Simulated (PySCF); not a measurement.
# C$_{2}$H$_{5}$FO$_{2}$Si (SMILES O[SiH2]O/C=C/F): what the fields show

```xyz
11

O    -1.9314    1.4537    0.1542
Si   -1.6562   -0.1280   -0.2443
O    -0.0905   -0.3804   -0.7799
C     1.0306   -0.2391   -0.0357
C     2.2389   -0.4237   -0.5666
F     3.3380   -0.2810    0.1730
H    -1.8703    2.1080   -0.5483
H    -2.4824   -0.5883   -1.3886
H    -1.8886   -0.8837    1.0118
H     0.9305    0.0350    1.0221
H     2.4192   -0.6958   -1.6095
```

Geometry: PBE0-D3(BJ)/def2-SVP.

Level of theory: wB97X-D/def2-SVPD, SCF density, gas phase in PySCF 2.14.0.

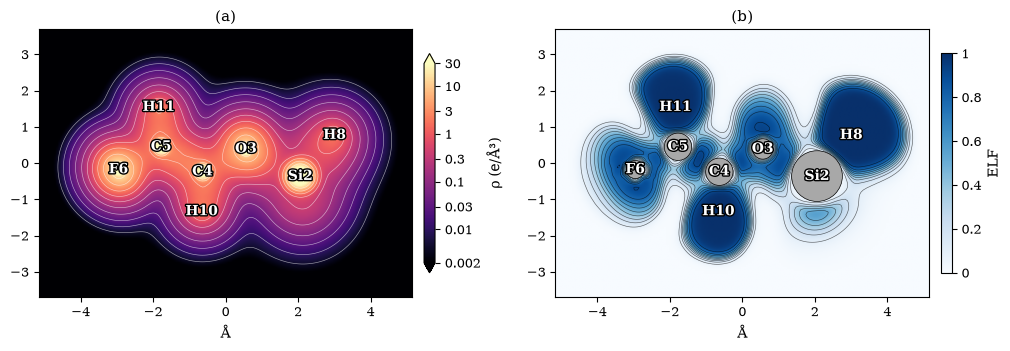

Figure 1. (a) electron density; (b) electron localisation function on the plane of atoms C5, C4 and H10. Grey discs cover the atomic cores in the ELF map.

Q: What do the fields say about this system?

A: The section cuts through Si, O, C, F and H sites.
C–F (1.33 Å): ρ at the midpoint is about 2.3 e/Å³; the ELF peaks at about 0.85 between the atoms, as expected for a polar covalent bond.
C–C (1.33 Å): the density is about 2.3 e/Å³ at the midpoint; the ELF peaks at about 0.95 between the atoms: a short, multiple covalent bond.
C–O (1.35 Å): ρ at the midpoint is about 2.3 e/Å³, with its minimum of 1.9 e/Å³ about 0.5 Å from C; the ELF peaks at about 0.90 between the atoms; a shared but strongly polarised pair.
Si–O (1.67 Å): ρ is about 1.1 e/Å³ halfway; the ELF peaks at about 0.90 between the atoms; a polar covalent bond.
C–H (1.09 Å): ρ is about 2 e/Å³ halfway; the ELF climbs to about 1 towards the hydrogen, as it does in any bond to H (an ordinary covalent bond to hydrogen).
The ELF also peaks beside F6 and O3, away from the bonds: lone-pair regions.

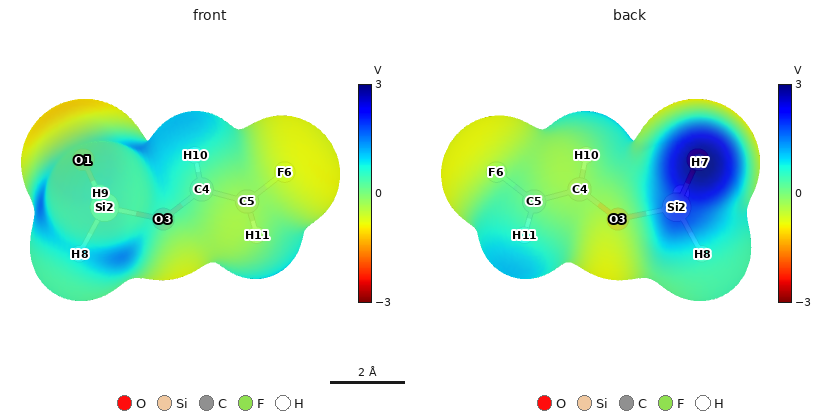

Figure 2. The electrostatic potential painted on the density surface at 0.002 e/bohr³, seen from the front and from behind; the colour scale runs from red (negative) to blue (positive).

Q: Describe the electrostatic potential map.

A: The most negative region (about −1.1 V) lies over O1, the most positive (about +2.8 V) over H7. O1 is a likely acceptor of a hydrogen bond.

Timing: the TDDFT wB97X-D/def2-SVPD run behind this (11 atoms in its input) took 20 s on one thread of AMD EPYC 7B13, with a peak memory of 0.79 GiB. The host was shared, so the time is rough.
